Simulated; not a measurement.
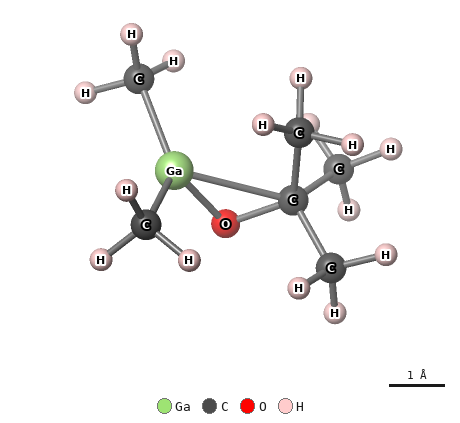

C$_{6}$H$_{15}$GaO (started from a transition state, displaced along its imaginary mode), before the relaxation. A ball-and-stick model, seen from a free direction.

These are results of an electronic-structure code, RKS PBE0-D4/def2-TZVP, not measurements.

Input
```yaml
crystal:
  periodic: [false, false, false]
  atoms:
    - {symbol: Ga, position_ang: [-1.388598, 0.029215, 0.084158]}
    - {symbol: C, position_ang: [0.725600, -1.010475, -0.533967]}
    - {symbol: C, position_ang: [-2.087711, 0.709107, -1.613014]}
    - {symbol: C, position_ang: [-2.030038, -1.359094, 1.307200]}
    - {symbol: O, position_ang: [-0.182661, 1.117630, 0.864730]}
    - {symbol: C, position_ang: [0.907230, 0.444463, 0.277803]}
    - {symbol: C, position_ang: [1.587560, 1.435389, -0.694304]}
    - {symbol: C, position_ang: [1.878204, 0.042806, 1.405126]}
    - {symbol: H, position_ang: [-0.089185, -1.274994, -1.288376]}
    - {symbol: H, position_ang: [1.625967, -1.009675, -1.165122]}
    - {symbol: H, position_ang: [0.755186, -1.879058, 0.141926]}
    - {symbol: H, position_ang: [-1.317616, 1.170734, -2.233947]}
    - {symbol: H, position_ang: [-2.626890, -0.035026, -2.197195]}
    - {symbol: H, position_ang: [-2.788854, 1.495819, -1.320369]}
    - {symbol: H, position_ang: [-2.348597, -2.284818, 0.831362]}
    - {symbol: H, position_ang: [-1.293151, -1.574303, 2.082438]}
    - {symbol: H, position_ang: [-2.899576, -0.907936, 1.795244]}
    - {symbol: H, position_ang: [1.848524, 2.379615, -0.194327]}
    - {symbol: H, position_ang: [0.896162, 1.684537, -1.501940]}
    - {symbol: H, position_ang: [2.498028, 1.007442, -1.118712]}
    - {symbol: H, position_ang: [2.254881, 0.913684, 1.958356]}
    - {symbol: H, position_ang: [1.348301, -0.590472, 2.119367]}
    - {symbol: H, position_ang: [2.727336, -0.504689, 0.993862]}
basis:
  gaussian: {orbitals: def2-TZVP}
hamiltonian: {xc: pbe0, dispersion: d4}
relax: {f_tol: 0.005, max_steps: 200}
```

Command:
```bash
dft run in.yaml --threads 4 --pin off --events-out ev --progress --plain --max-ram 46080MiB --backend cuda --devices 0, --max-vram 37GiB
```

Predict the outcome.

O5 moves most after the best rigid fit: 1.40 Å. By element the largest moves are O 1.40 Å, H 1.28 Å, C 1.06 Å, Ga 0.38 Å. Some distances before and after: Ga1–C2 2.436 → 3.460 Å, Ga1–H9 2.296 → 3.156 Å, Ga1–C6 2.341 → 2.916 Å, C2–C6 1.676 → 1.525 Å. Bond angles that change, for instance: Ga1–O5–C6 92.8° → 130.4°, C6–C2–H9 126.8° → 110.8°, C2–C6–O5 122.2° → 109.9°. Among other motions, groups turn about Ga1–O5 by about 85°, O5–C6 by about 60°, Ga1–C4 by about 25°. After 22 accepted moves (23 points after the start) the energy has fallen by 1.120 eV. The largest force component goes from 1.6 to 0.0026 eV/Å. The line search rejected the trial step at point 5 of the run, counted from 0.

History of the run:

```csv
step,"E − E(0), eV","largest force component, eV/Å",note
0,0.0000,1.6358,
1,-0.4193,0.8969,
2,-0.7593,0.4721,
3,-0.8418,0.4726,
4,-0.8922,0.6093,
5,-0.7958,1.6549,rejected
6,-0.9269,0.1321,
7,-0.9357,0.1104,
8,-0.9447,0.1943,
9,-0.9538,0.3928,
10,-0.9720,0.3663,
11,-1.0138,0.3121,
12,-1.0305,0.4489,
13,-1.0569,0.7496,
14,-1.0858,0.4380,
15,-1.1071,0.1229,
16,-1.1152,0.0844,
17,-1.1177,0.1911,
18,-1.1199,0.0346,
19,-1.1201,0.0694,
20,-1.1204,0.0091,
21,-1.1204,0.0101,
22,-1.1205,0.0114,
23,-1.1205,0.0026,
```

The structure at the end:

```xyz
23

Ga   -1.6497   -0.2089    0.2200
C     1.5150   -0.9632   -0.9564
C    -2.0942    0.4208   -1.5907
C    -2.8831   -0.8163    1.6148
O     0.0436   -0.2680    0.8154
C     1.2550    0.0433    0.1596
C     1.2127    1.4597   -0.4041
C     2.3501   -0.0600    1.2137
H     0.7390   -0.8996   -1.7240
H     2.4791   -0.7835   -1.4389
H     1.5162   -1.9772   -0.5501
H    -1.3598    0.0992   -2.3306
H    -3.0793    0.0613   -1.8936
H    -2.1197    1.5141   -1.6027
H    -3.3754   -1.7445    1.3131
H    -2.3412   -0.9949    2.5438
H    -3.6675   -0.0777    1.7957
H     0.9885    2.1720    0.3937
H     0.4449    1.5498   -1.1767
H     2.1708    1.7366   -0.8512
H     2.1556    0.6459    2.0238
H     2.3660   -1.0665    1.6365
H     3.3335    0.1572    0.7891
```

After the run, drawn alike:

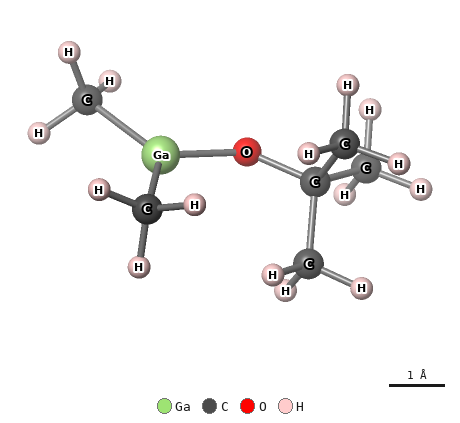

The PBE0-D4/def2-TZVP run behind this (23 atoms in its input) took 39 s (wall time) on one NVIDIA H100 GPU, with 4 threads of AMD EPYC 7R13. The host and GPU were shared, and the program was a development build.
